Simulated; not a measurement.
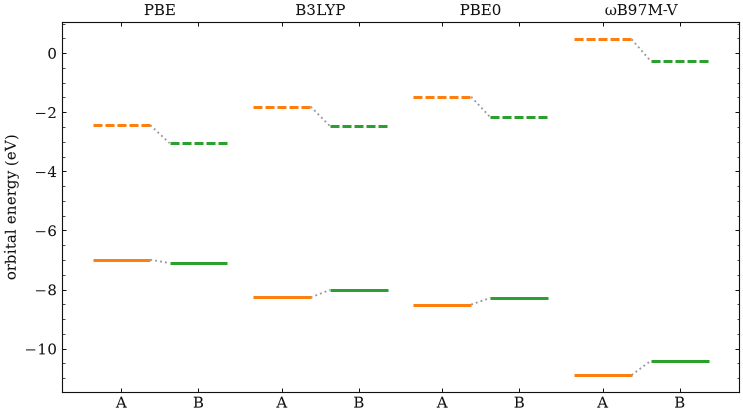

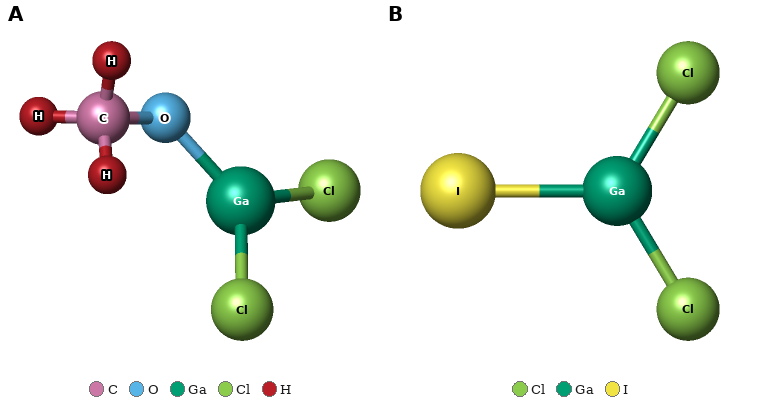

One change: A, CH₃Cl₂GaO (SMILES C[O][Ga]([Cl])[Cl]), becomes B, GaICl₂ (SMILES [Cl][Ga]([Cl])[I]). CH₃O (bound through O) on Ga is replaced by I. HOMO (solid) and LUMO (dashed) computed in def2-TZVPP at PBE0-D4/def2-TZVP geometries, both minima by their frequencies, gas phase. Empty levels above zero depend strongly on the basis.

What does the change do to HOMO and LUMO?

PBE: the HOMO falls by 0.12 eV, the LUMO falls by 0.61 eV, and the separation goes from 4.55 to 4.06 eV. B3LYP: the HOMO rises by 0.26 eV, the LUMO falls by 0.66 eV, and the separation goes from 6.46 to 5.54 eV. PBE0: the HOMO rises by 0.23 eV, the LUMO falls by 0.70 eV, and the separation goes from 7.03 to 6.11 eV. ωB97M-V: the HOMO rises by 0.48 eV, the LUMO falls by 0.74 eV, and the separation goes from 11.36 to 10.14 eV.

Do the functionals agree on the effect?

Not on every direction; the HOMO shift lies between −0.12 and 0.48 eV and the LUMO shift between −0.74 and −0.61 eV, while the separations themselves differ by up to 6.8 eV between functionals.

Note: core potentials past krypton; spin-orbit coupling is left out, and with I it can shift these values; one conformer of each flexible molecule.
